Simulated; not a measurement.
A series of calculations on BH$_{4}$Cl

### Relaxation

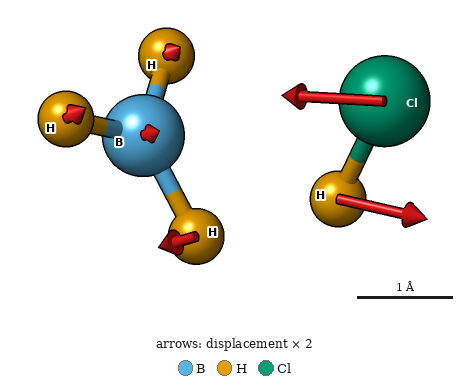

This is a relaxation of BH$_{4}$Cl. The starting structure is drawn; red arrows show the displacements, magnified 2 times. The two geometries are superimposed by the best rigid fit.

The picture is a ball-and-stick view, seen at a tilt.

The run was meant to prepare an end point of a later path (reaction) calculation, from a guessed geometry; whether the relaxed structure still is that end point isn't judged here.

Method: RKS PBE0/def2-SVPD.

Input file:
```yaml
crystal:
  periodic: [false, false, false]
  atoms:
    - { symbol: B, position_ang: [-0.001549, 0.25721, -0.018792] }
    - { symbol: H, position_ang: [0.002952, 0.392227, 1.174083] }
    - { symbol: H, position_ang: [1.044803, 0.264589, -0.608134] }
    - { symbol: H, position_ang: [-1.053933, 0.164423, -0.589538] }
    - { symbol: Cl, position_ang: [0.086781, -2.597921, 1.069612] }
    - { symbol: H, position_ang: [0.049846, -1.404228, 1.662468] }
basis:
  gaussian: { orbitals: def2-SVPD }
hamiltonian:
  xc: pbe0
relax:
  f_tol: 0.03
  max_steps: 50
```

Command:
```bash
dft run input.yaml --threads 2 --pin off --max-ram 3072MiB --backend cpu --events-out ev --progress --plain --runs-dir out
```

### What did the optimiser do to the structure, and how much energy did it gain?

After 7 geometry steps the energy has fallen by 16.8 kJ/mol. Largest force component: 0.98 eV/Å at the start, 0.021 eV/Å at the end. Cl5 moves most after the best rigid fit: 0.63 Å. Largest moves by element: Cl 0.63 Å, H 0.54 Å, B 0.11 Å. Among the contacts that change: B1–Cl5 3.057 → 2.334 Å, Cl5–H6 1.333 → 1.290 Å, B1–H2 1.201 → 1.209 Å. Among the angles between lasting bonds that change: H3–B1–H4 122.1° → 119.4°.

### Relaxation

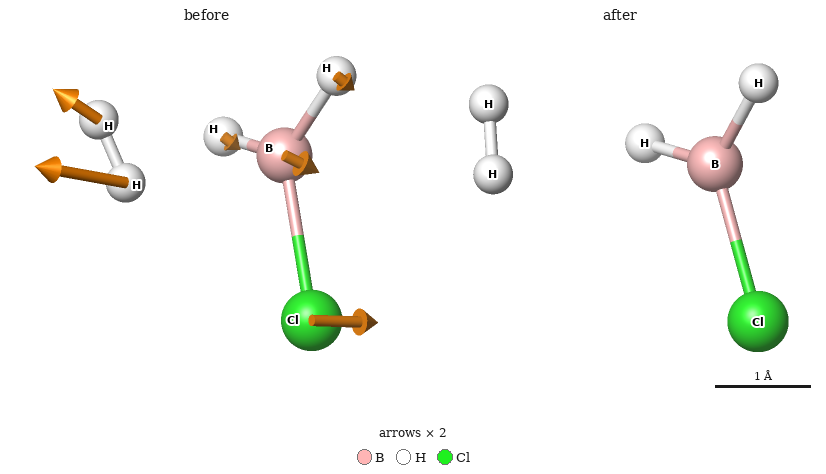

The structure of BH4Cl before (left) and after (right) a relaxation, at one scale. The orange arrows give the displacements, 2 times their true length.

A ball-and-stick model, seen at a tilt.

The run was meant to prepare an end point of a later path (reaction) calculation, from a guessed geometry; whether the relaxed structure still is that end point isn't judged here.

Level of theory: RKS PBE0/def2-SVPD. Settings: no spin polarisation; force threshold 0.03 eV/Å; at most 50 steps.

> Summarise the run.

The atom that moves furthest after the best rigid fit is an H atom (0.58 Å). Largest moves by element: H 0.58 Å, Cl 0.43 Å, B 0.23 Å. Among the contacts that change: B–Cl 1.820 → 1.746 Å, H–H 0.720 → 0.761 Å. After 6 geometry steps the energy has fallen by 0.148 eV. Largest force component: 1.8 eV/Å at the start, 0.011 eV/Å at the end.

### Path

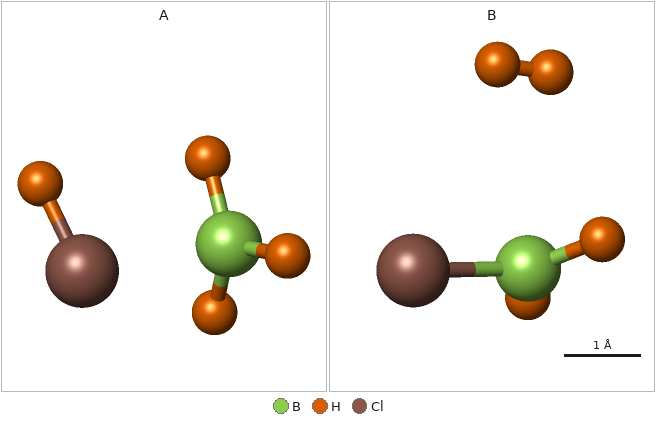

The two relaxed end points of a path for BH₄Cl, made up at the start of BH₃ and HCl. Style: ball-and-stick. Shown at a tilt.

Method: RKS PBE0/def2-SVPD.

Settings: 7 movable images; climbing image; force threshold 0.05 eV/Å; iteration limit 60.

Start:
```xyz
6

B    -0.0004    0.1453    0.0025
H    -0.0115    0.6532    1.0999
H     1.0399    0.1053   -0.6065
H    -1.0421    0.0366   -0.5957
Cl    0.0775   -2.0598    0.7624
H     0.0655   -1.8043    2.0271
```

End:
```xyz
6

B     0.0213   -0.5847   -0.4858
H     0.0201    0.3896    2.2470
H     1.0553    0.0249   -0.5084
H    -1.0632   -0.0700   -0.4954
Cl    0.0994   -2.3285   -0.4674
H    -0.0041   -0.3551    2.3997
```

What barrier does the band find between them, and by what path?

The highest point, image 3, lies 22.7 kJ/mol above the start and 82.4 kJ/mol above the end; the end is at −59.7 kJ/mol relative to the start. Breaking: B1–H2 (1.21 → 1.26 at the top → 2.90 Å), Cl5–H6 (1.29 → 1.43 at the top → 3.48 Å). Forming: B1–Cl5 (2.33 → 2.18 at the top → 1.75 Å), H2–H6 (2.63 → 1.24 at the top → 0.76 Å). The band converged in 10 iterations, with a climbing image at the top. At the top, the vibrational analysis gives one imaginary mode (527i cm⁻¹), as a transition state must have.

Energies of the converged images:

```
image  path (Å)  E (kJ/mol)
    0      0.00         0.0
    1      0.42         5.8
    2      0.85        13.9
    3      1.27        22.7
    4      1.73       -16.8
    5      2.19       -47.0
    6      2.64       -53.9
    7      3.10       -58.5
    8      3.56       -59.7
```

The geometry at the top of the path:

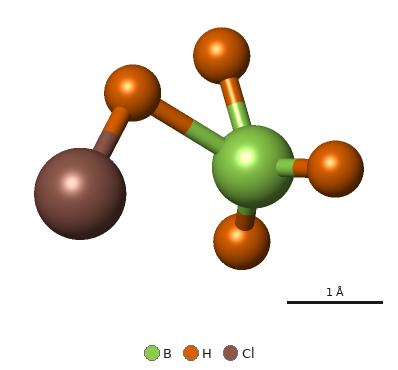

The run took 98 s on 2 threads of Arm Neoverse N1, on a shared host, peak memory 0.15 GiB.
